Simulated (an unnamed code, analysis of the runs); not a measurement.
# Scatterers in a linear Bi chain, part 4 of 5

Which defect blocks the current most, and in which spin?

unnamed code; DFT PBEsol, plane waves, PAW; relaxation of a chain's period (the session's first sound run).

So far, transmission at the energy nearest the Fermi level, one spin: step 5 (transmission, 14 atoms, defect HH set into the chain) 0.752.

**7. Relaxation of the scattering region, 16 atoms, defect CCCC set into the chain**

This step: DFT PBEsol, plane waves, PAW; relaxation of a junction in a chain, ends held (unnamed code).

System of this step: linear Bi chain, CCCC set into the chain. The cell holds 16 atoms: 12 Bi and 4 C. Its edges and angles: a = 7.500 Å, b = 7.500 Å, c = 39.149 Å, α = 90.0°, β = 90.0°, γ = 90.0°. Regions: held atoms, 7 atoms (7 Bi); free atoms, 9 atoms (5 Bi and 4 C). Vacuum lies along a and b. The structure's axis is c.

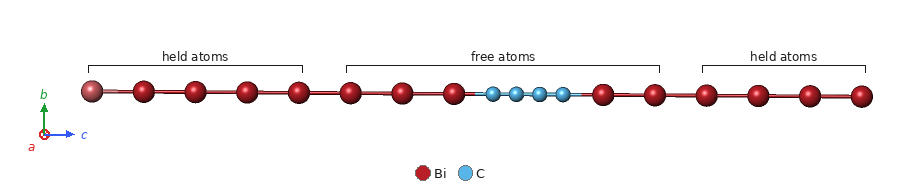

The cell of this step (bismuth red, carbon blue). Some periodic images of atoms are drawn too.

9 atoms at the defect are free to relax, while 7 stay where the perfect chain has them, so that the ends still repeat as a lead.

Contents of input.yaml:

```yaml
crystal:
  lattice:
    - [7.5, 0.0, 0.0]
    - [0.0, 7.5, 0.0]
    - [0.0, 0.0, 39.1490220105]
  atoms:
    - { symbol: Bi, position: [0.5, 0.5, 0.0] }
    - { symbol: Bi, position: [0.5, 0.5, 0.072023557] }
    - { symbol: Bi, position: [0.5, 0.5, 0.144047115] }
    - { symbol: Bi, position: [0.5, 0.5, 0.216070672] }
    - { symbol: Bi, position: [0.5, 0.5, 0.28809423] }
    - { symbol: Bi, position: [0.5, 0.5, 0.360117787] }
    - { symbol: Bi, position: [0.5, 0.5, 0.432141344] }
    - { symbol: Bi, position: [0.5, 0.5, 0.639882213] }
    - { symbol: Bi, position: [0.5, 0.5, 0.71190577] }
    - { symbol: Bi, position: [0.5, 0.5, 0.783929328] }
    - { symbol: Bi, position: [0.5, 0.5, 0.855952885] }
    - { symbol: Bi, position: [0.5, 0.5, 0.927976443] }
    - { symbol: C, position: [0.5, 0.5, 0.486497747] }
    - { symbol: C, position: [0.5, 0.5, 0.518937893] }
    - { symbol: C, position: [0.5, 0.5, 0.55137804] }
    - { symbol: C, position: [0.5, 0.5, 0.583818186] }
kpoints:
  mp_grid: { grid: [1, 1, 2] }
scf:
  occupations: { method: fermi_dirac, width: 0.05 }
hamiltonian:
  xc: pbesol
relax:
  constraints: [{ sites: [0, 1, 2, 3, 9, 10, 11] }]
  f_tol: 0.03
  max_steps: 40
```

Started as:

```
$ dft run input.yaml --threads 4 --pin off --max-ram 8192MiB --backend cpu --events-out ev --progress --plain --runs-dir out
```

Numbers of over 12 decimals in the logs are rounded to 6 here.

Output:

```text
[...]
Crystal: 16 atoms, lattice volume = 2202.132 Å³
Basis set: ecut = 420 eV, 43163 PW (Γ), exchange–correlation on 108×108×540 points (8 copies of the dense FFT grid, shifted against one another)
Bands: 118, of which v1, the nominal top of the filled ones, is band 98 counted from 1 (97 counted from 0)
Symmetry: 8 space group operations
[...]
k-points: 2
[...]
SCF iter   1: F=—  HF=-147867.148552 eV  |F-HF|=—  |Δ(HF+E_count)|=         —  Δρ=2.59e-3  dr2=5.04e-1  ethr=1.77e-3  ⟨swp⟩=7.0  Hψ=903  notcnv=0  defer=3
[...]
SCF iter   6: F=-147867.118308 eV  HF=-147867.118308 eV  |F-HF|=2.53e-7  |Δ(HF+E_count)|=   4.28e-7  Δρ=8.19e-6  dr2=2.30e-6  ethr=1.15e-8  ⟨swp⟩=6.0  Hψ=916  notcnv=0
SCF 1 converged in 6 iterations: F = -147867.118308 eV  dr2 = 2.30e-6
[...]
relax step   1: F+E_penalty+E_count = -147867.11830821 eV  Δ(F+E_penalty+E_count) = +0.000e0 eV  max|allowed force component| = 4.201e0 eV/Å  Δτ_max = 0.0000 Å  (6 SCF iters, dr2 threshold 2.25e-5 eV, accepted)
[...]
SCF iter   5: F=-147867.303891 eV  HF=-147867.303903 eV  |F-HF|=1.24e-5  |Δ(HF+E_count)|=   4.55e-6  Δρ=2.52e-5  dr2=2.37e-5  ethr=5.10e-8  ⟨swp⟩=4.0  Hψ=1034  notcnv=0
SCF 2 converged in 5 iterations: F = -147867.303891 eV  dr2 = 2.37e-5
[...]
relax step   2: F+E_penalty+E_count = -147867.30389082 eV  Δ(F+E_penalty+E_count) = -1.856e-1 eV  max|allowed force component| = 7.044e-1 eV/Å  Δτ_max = 0.0808 Å  (5 SCF iters, dr2 threshold 1.00e-4 eV, accepted)
SCF iter   1: F=—  HF=-147867.312321 eV  |F-HF|=—  |Δ(HF+E_count)|=         —  Δρ=5.94e-4  dr2=1.18e-2  ethr=1.74e-4  ⟨swp⟩=4.0  Hψ=440  notcnv=0  defer=14
[...]
SCF iter   4: F=-147867.309278 eV  HF=-147867.309282 eV  |F-HF|=4.01e-6  |Δ(HF+E_count)|=   8.05e-6  Δρ=1.20e-5  dr2=6.86e-6  ethr=1.58e-8  ⟨swp⟩=4.0  Hψ=977  notcnv=0
SCF 3 converged in 4 iterations: F = -147867.309278 eV  dr2 = 6.86e-6
relax step   3: F+E_penalty+E_count = -147867.30927783 eV  Δ(F+E_penalty+E_count) = -5.387e-3 eV  max|allowed force component| = 9.928e-2 eV/Å  Δτ_max = 0.0429 Å  (4 SCF iters, dr2 threshold 3.10e-5 eV, accepted)
[...]
relax step   4: F+E_penalty+E_count = -147867.31111855 eV  Δ(F+E_penalty+E_count) = -1.841e-3 eV  max|allowed force component| = 5.008e-2 eV/Å  Δτ_max = 0.0138 Å  (5 SCF iters, accepted)
[...]
relax step   5: F+E_penalty+E_count = -147867.31118242 eV  Δ(F+E_penalty+E_count) = -6.387e-5 eV  max|allowed force component| = 3.259e-2 eV/Å  Δτ_max = 0.0024 Å  (4 SCF iters, accepted)
SCF iter   1: F=—  HF=-147867.311230 eV  |F-HF|=—  |Δ(HF+E_count)|=         —  Δρ=2.72e-5  dr2=1.99e-5  ethr=1.73e-8  ⟨swp⟩=4.0  Hψ=542  notcnv=0  defer=14
[...]
SCF iter   4: F=-147867.311196 eV  HF=-147867.311196 eV  |F-HF|=5.33e-9  |Δ(HF+E_count)|=   2.40e-8  Δρ=6.84e-7  dr2=1.49e-8  ethr=5.10e-11  ⟨swp⟩=5.5  Hψ=909  notcnv=0
SCF 6 converged in 4 iterations: F = -147867.311196 eV  dr2 = 1.49e-8
relax step   6: F+E_penalty+E_count = -147867.31119580 eV  Δ(F+E_penalty+E_count) = -1.337e-5 eV  max|allowed force component| = 3.186e-3 eV/Å  Δτ_max = 0.0007 Å  (4 SCF iters, accepted)
SCF converged after 4 iterations
Free energy (F): -147867.311196 eV
[...]
Internal energy: -147867.260438 eV  (E = F + TS)
E sigma→0 (E₀):  -147867.285817 eV
Entropy (-TS):   -0.050757 eV (-3.172 meV/atom)
Fermi energy:    -1.780058 eV
[...]
--- Forces (eV/Å), atoms counted from 1 ---
  atom   1  Bi     0.00000000     0.00000000    -0.48463986
  atom   2  Bi    -0.00000000     0.00000000     0.47133094
  atom   3  Bi     0.00000000     0.00000000    -0.25586896
  atom   4  Bi    -0.00000000     0.00000000    -0.05270936
  atom   5  Bi     0.00000000     0.00000000    -0.00087052
  atom   6  Bi     0.00000000     0.00000000     0.00128423
  atom   7  Bi    -0.00000000     0.00000000    -0.00065756
  atom   8  Bi    -0.00000000     0.00000000     0.00061633
  atom   9  Bi    -0.00000000     0.00000000    -0.00111014
  atom  10  Bi     0.00000000     0.00000000    -0.07242304
  atom  11  Bi     0.00000000     0.00000000     0.09322988
  atom  12  Bi     0.00000000     0.00000000     0.30198588
  atom  13  C      0.00000000     0.00000000     0.00299271
  atom  14  C     -0.00000000     0.00000000    -0.00199261
  atom  15  C      0.00000000     0.00000000     0.00209064
  atom  16  C      0.00000000     0.00000000    -0.00318612
  max |Σ_I F_I| component: 7.24e-5 eV/Å
--- Relaxed structure (6 steps of the walk, 6 accepted, 0 SCFs on fresh bases) ---
  F+E_penalty+E_count = -147867.31119580 eV   max|allowed force component| = 3.186e-3 eV/Å
  atoms:
    - { symbol: Bi, position: [0.5, 0.5, 0.0] }
    - { symbol: Bi, position: [0.5, 0.5, 0.072023557] }
    - { symbol: Bi, position: [0.5, 0.5, 0.144047115] }
    - { symbol: Bi, position: [0.5, 0.5, 0.216071] }
    - { symbol: Bi, position: [0.5, 0.5, 0.288484] }
    - { symbol: Bi, position: [0.5, 0.5, 0.358650] }
    - { symbol: Bi, position: [0.5, 0.5, 0.433762] }
    - { symbol: Bi, position: [0.5, 0.5, 0.638688] }
    - { symbol: Bi, position: [0.5, 0.5, 0.713700] }
    - { symbol: Bi, position: [0.5, 0.5, 0.783929328] }
    - { symbol: Bi, position: [0.5, 0.5, 0.855952885] }
    - { symbol: Bi, position: [0.5, 0.5, 0.927976] }
    - { symbol: C, position: [0.5, 0.5, 0.487390] }
    - { symbol: C, position: [0.5, 0.5, 0.519449] }
    - { symbol: C, position: [0.5, 0.5, 0.553010] }
    - { symbol: C, position: [0.5, 0.5, 0.585068] }
```

The job ended after 39 s (4 threads of Arm Neoverse V1, shared host; peak memory 2.9 GiB).

Relaxation path:

| step | energy less that of the first step (eV) | largest force component (eV/Å) |
| --- | --- | --- |
| 1 | 0.0000 | 4.2011 |
| 2 | -0.1856 | 0.7044 |
| 3 | -0.1910 | 0.0993 |
| 4 | -0.1928 | 0.0501 |
| 5 | -0.1929 | 0.0326 |
| 6 | -0.1929 | 0.0032 |

The run keeps the 8 symmetry operations that it works with, so distortions that break them were not tested.

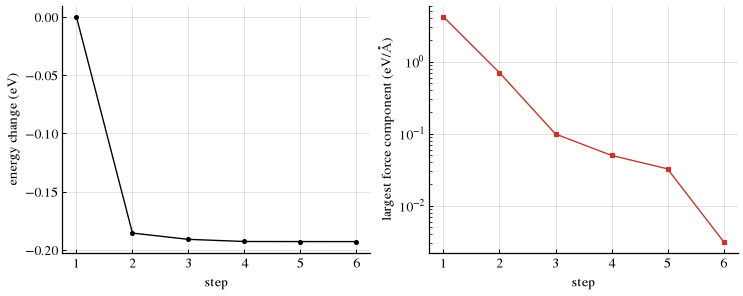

Energy and largest force along the relaxation.

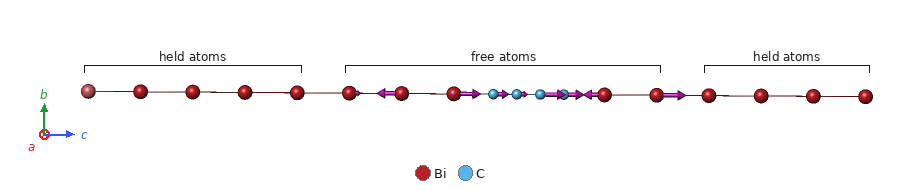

Displacements in the relaxation, exaggerated; the longest in the cell stands for 0.07 Å. Some periodic images of atoms are drawn too.

The atoms that moved most (Å):

| atom | dx | dy | dz | length |
| --- | --- | --- | --- | --- |
| Bi9 | 0.000 | 0.000 | 0.070 | 0.070 |
| C15 | 0.000 | 0.000 | 0.064 | 0.064 |
| Bi7 | 0.000 | 0.000 | 0.063 | 0.063 |
| Bi6 | 0.000 | 0.000 | -0.057 | 0.057 |
| C16 | 0.000 | 0.000 | 0.049 | 0.049 |
| Bi8 | 0.000 | 0.000 | -0.047 | 0.047 |
| C13 | 0.000 | 0.000 | 0.035 | 0.035 |
| C14 | 0.000 | 0.000 | 0.020 | 0.020 |

This step gave:

- energy at zero smearing: -147867.2858 eV

The largest force component on a free atom ends at 0.003 eV/Å, under the limit of 0.03. The first C ends nearest to C at 1.26 Å and Bi at 2.10 Å.

**8. The open system, 16 atoms, defect CCCC set into the chain**

This step: DFT PBEsol, plane waves, PAW; transmission of a junction in a chain (unnamed code).

The transmission is computed for this geometry in the same way.

Contents of input.yaml:

```yaml
crystal:
  lattice:
    - [7.5, 0.0, 0.0]
    - [0.0, 7.5, 0.0]
    - [0.0, 0.0, 39.1490220105]
  atoms:
    - { symbol: Bi, position: [0.5, 0.5, 0.0] }
    - { symbol: Bi, position: [0.5, 0.5, 0.072023557] }
    - { symbol: Bi, position: [0.5, 0.5, 0.144047115] }
    - { symbol: Bi, position: [0.5, 0.5, 0.216070672] }
    - { symbol: Bi, position: [0.5, 0.5, 0.288483783] }
    - { symbol: Bi, position: [0.5, 0.5, 0.3586500579] }
    - { symbol: Bi, position: [0.5, 0.5, 0.4337616044] }
    - { symbol: Bi, position: [0.5, 0.5, 0.6386882512] }
    - { symbol: Bi, position: [0.5, 0.5, 0.713699536] }
    - { symbol: Bi, position: [0.5, 0.5, 0.783929328] }
    - { symbol: Bi, position: [0.5, 0.5, 0.855952885] }
    - { symbol: Bi, position: [0.5, 0.5, 0.927976443] }
    - { symbol: C, position: [0.5, 0.5, 0.4873900834] }
    - { symbol: C, position: [0.5, 0.5, 0.5194489414] }
    - { symbol: C, position: [0.5, 0.5, 0.5530102534] }
    - { symbol: C, position: [0.5, 0.5, 0.5850679555] }
kpoints:
  mp_grid: { grid: [1, 1, 4] }
scf:
  occupations: { method: fermi_dirac, width: 0.05 }
hamiltonian:
  xc: pbesol
output:
  transmission:
    e_range: [-2, 2]
    de: 0.035
    kmesh: [1, 1]
    reduced_basis: true
    leads: [[11, 0]]
  dos: { projected: true, e_range: [-4, 3] }
  write_potential: true
  write_density: true
  volumetric_format: npy
```

Output:

```text
[...]
Crystal: 16 atoms, lattice volume = 2202.132 Å³
Basis set: ecut = 420 eV, 43163 PW (Γ)
Bands: 118, of which v1, the nominal top of the filled ones, is band 98 counted from 1 (97 counted from 0)
Symmetry: 8 space group operations
[...]
k-points: 3 of 4 (time reversal used)
[...]
SCF iter   1: F=—  HF=-147867.297002 eV  |F-HF|=—  |Δ(HF+E_count)|=         —  Δρ=2.28e-3  dr2=2.81e-1  ethr=1.77e-3  ⟨swp⟩=7.0  Hψ=1379  notcnv=0  defer=1
[...]
SCF iter   8: F=-147867.283023 eV  HF=-147867.283023 eV  |F-HF|=4.67e-8  |Δ(HF+E_count)|=   8.77e-8  Δρ=9.89e-7  dr2=2.74e-8  ethr=5.10e-11  ⟨swp⟩=14.3  Hψ=1168  notcnv=0
SCF 1 converged in 8 iterations: F = -147867.283023 eV  dr2 = 2.74e-8
[...]
transmission: 49 of 294 steps passed
transmission: 98 of 294 steps passed
[...]
transmission: 294 of 294 steps passed
[...]
SCF converged after 8 iterations
Free energy (F): -147867.283023 eV
[...]
Internal energy: -147867.185107 eV  (E = F + TS)
E sigma→0 (E₀):  -147867.234065 eV
Entropy (-TS):   -0.097916 eV (-6.120 meV/atom)
Fermi energy:    -1.784781 eV
[...]
--- Band table (eV) ---
  k-point 0: bands = [... 94 lower, -2.0454, -1.9920, -1.9920, -1.9473, -1.9473, -1.2726, -1.2726, -1.1078, ... 16 higher]
  k-point 1: bands = [... 94 lower, -2.1394, -2.1394, -2.0345, -1.7865, -1.7865, -1.4045, -1.4045, -0.9854, ... 16 higher]
  k-point 2: bands = [... 94 lower, -2.2474, -2.2474, -2.0236, -1.6206, -1.6206, -1.5709, -1.5709, -0.8791, ... 16 higher]
--- Transmission ---
  basis      : 497 plane waves across, 49 finite elements along
  points     : 1, standing for a mesh of 1 x 1
[...]
filled         : 57.3 meV under the level at which it is neutral
    channels       : 3.000000e0 a spin
[...]
junction   : crystal 0 to crystal 0, 0.70 to 37.03 Å
    transmission   : 1.973777e0 a spin
[...]
conductance    : 2.7149e14 S/m² at 300 K (2.7147e14 on every other energy)
[...]
resistance     : 1.2635e-3 Ω µm² beyond half of each lead's own
```

It took 60 s on 4 threads; peak memory 3.1 GiB; 3.6 min of CPU time.

This step gave:

```yaml
energy_at_zero_smearing: -147867.2341 eV
transmission_at_the_energy_nearest_the_fermi_level_one_spin: 1.974
step_of_the_lead_s_hamiltonian: 39.2 meV
conductance_of_the_junction: 1.971 G₀
```

The transmission, one spin by energy, zero at the Fermi level:

| energy (eV) | transmission, one spin |
| --- | --- |
| -2.0000 | 0.00125 |
| -1.7550 | 0.00114 |
| -1.5100 | 0.153 |
| -1.2650 | 0.270 |
| -0.9850 | 0.485 |
| -0.7400 | 0.839 |
| -0.4950 | 1.36 |
| -0.2500 | 1.86 |
| -0.0050 | 1.97 |
| 0.2400 | 1.88 |
| 0.4850 | 1.52 |
| 0.7650 | 1.08 |
| 1.0100 | 0.872 |
| 1.2550 | 0.753 |
| 1.5000 | 0.634 |
| 1.7450 | 0.458 |

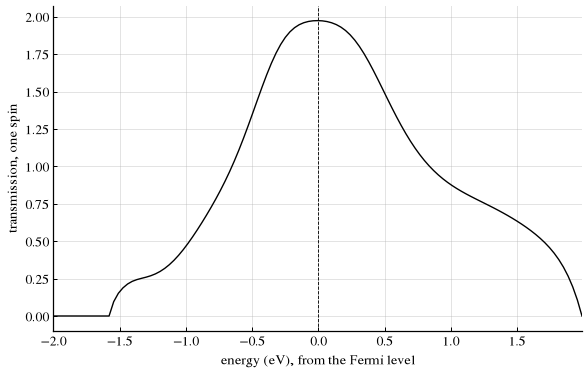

Transmission, one spin against energy.

The open channels of the lead, one spin by energy, zero at the Fermi level:

| energy (eV) | open channels of the lead, one spin |
| --- | --- |
| -2.000 | 1 |
| -1.510 | 3 |
| -0.985 | 3 |
| -0.495 | 3 |
| -0.005 | 3 |
| 0.485 | 3 |
| 1.010 | 3 |
| 1.500 | 3 |

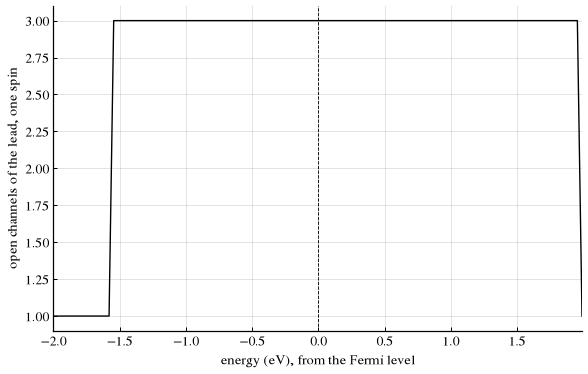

Open channels of the lead, one spin against energy.

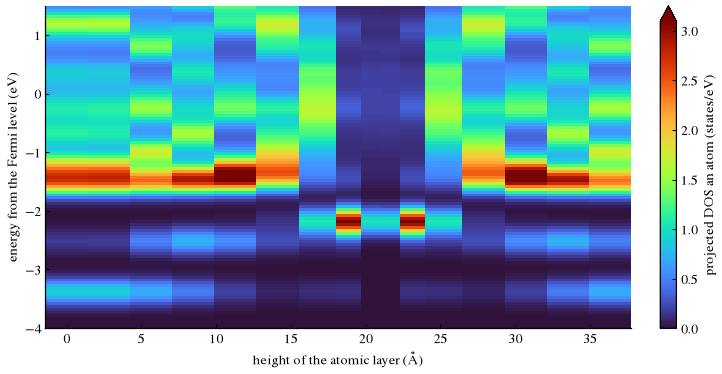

Projected DOS an atom over height of the atomic layer and energy from the Fermi level. Layers: Bi Bi Bi Bi Bi Bi Bi C C C C Bi Bi Bi Bi Bi (hydrogen named only where alone); broadened by a Gaussian of 0.15 eV, since few k-points sample the long cell.

The conductance is 1.97 G₀, with 3 channels a spin open in the lead. The lead's Hamiltonian steps by 39.2 meV, which the program calls too much for a lead.

**9. Conductance and thermopower from T(E), 16 atoms**

This step: Landauer integrals over the computed T(E), interpolated linearly between its energies (analysis of the runs above).

Numbers from this step:

```yaml
conductance_at_300_k_interpolated_from_t_e: 1.971 G₀
thermopower_at_300_k: 0.05680 μV/K
lorenz_number_over_l0: 0.9944
```

T(E) held rigid; rough near sharp steps of T(E). Conductance at 300 K against shift of the leads' level:

| shift of the leads' level (eV) | conductance at 300 K (G₀) |
| --- | --- |
| -1.50 | 0.151 |
| -1.25 | 0.278 |
| -1.00 | 0.470 |
| -0.75 | 0.826 |
| -0.50 | 1.35 |
| -0.25 | 1.85 |
| 0.00 | 1.97 |
| 0.25 | 1.86 |
| 0.50 | 1.49 |
| 0.75 | 1.10 |
| 1.00 | 0.880 |
| 1.25 | 0.756 |
| 1.50 | 0.633 |

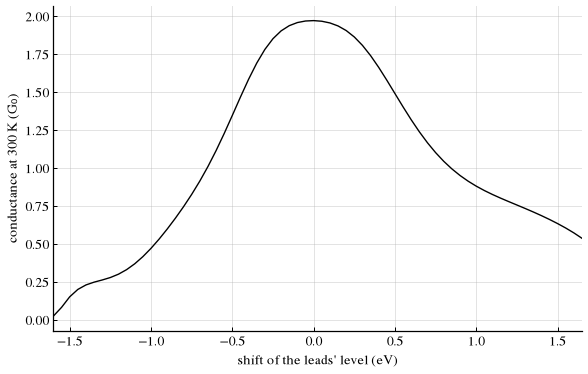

Conductance at 300 K against shift of the leads' level.

T(E) held rigid; rough near sharp steps of T(E). The thermopower at 300 K by shift of the leads' level:

| shift of the leads' level (eV) | thermopower at 300 K (μV/K) |
| --- | --- |
| -1.50 | -56.8 |
| -1.25 | -10.1 |
| -1.00 | -18.1 |
| -0.75 | -15.0 |
| -0.50 | -13.1 |
| -0.25 | -4.84 |
| 0.00 | 0.0568 |
| 0.25 | 3.84 |
| 0.50 | 8.65 |
| 0.75 | 8.12 |
| 1.00 | 5.15 |
| 1.25 | 4.34 |
| 1.50 | 6.54 |

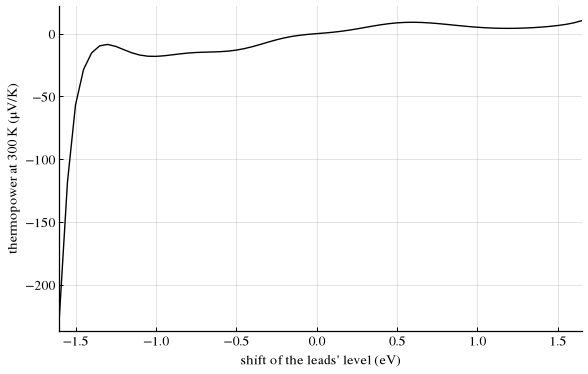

Thermopower at 300 K against shift of the leads' level.

The two levels move by half the bias each and T(E) is held rigid. The current from the zero-bias T(E) by bias:

| bias (V) | current from the zero-bias T(E) (μA) |
| --- | --- |
| 0.000 | 0 |
| 0.100 | 15.3 |
| 0.200 | 30.5 |
| 0.300 | 45.6 |
| 0.400 | 60.4 |
| 0.500 | 75.0 |
| 0.600 | 89.2 |
| 0.700 | 103 |
| 0.800 | 116 |
| 0.900 | 128 |
| 1.000 | 139 |
| 1.100 | 150 |
| 1.200 | 160 |
| 1.300 | 169 |
| 1.400 | 177 |
| 1.500 | 185 |
| 1.600 | 192 |
| 1.700 | 199 |
| 1.800 | 205 |
| 1.900 | 211 |
| 2.000 | 216 |

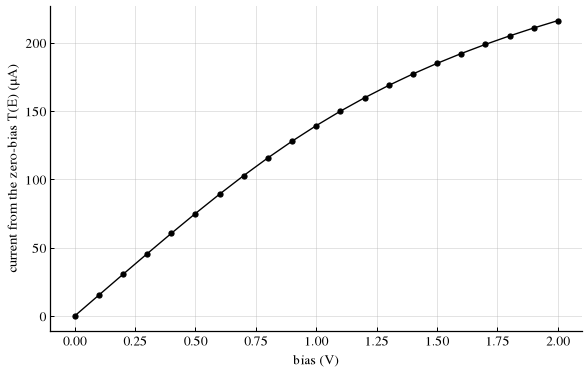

Current from the zero-bias T(E), plotted against bias.

The thermopower is 0.0568 μV/K. The Lorenz ratio is 0.99, where the Wiedemann-Franz law gives 1. Moving the level by up to 0.1 eV either way gives -1.2 to 1.2 μV/K.

(Part 4 of 5 ends here.)

[Logs are printed without paths, hosts, clocks, repeated set-up lines and the standing remarks that a program may print on its own settings, such as how far it seeks lower states.]

[Hosts, paths, dates, database ids (printed as entryN), source tags and the programs' standing remarks are cut or masked in the printed files.]
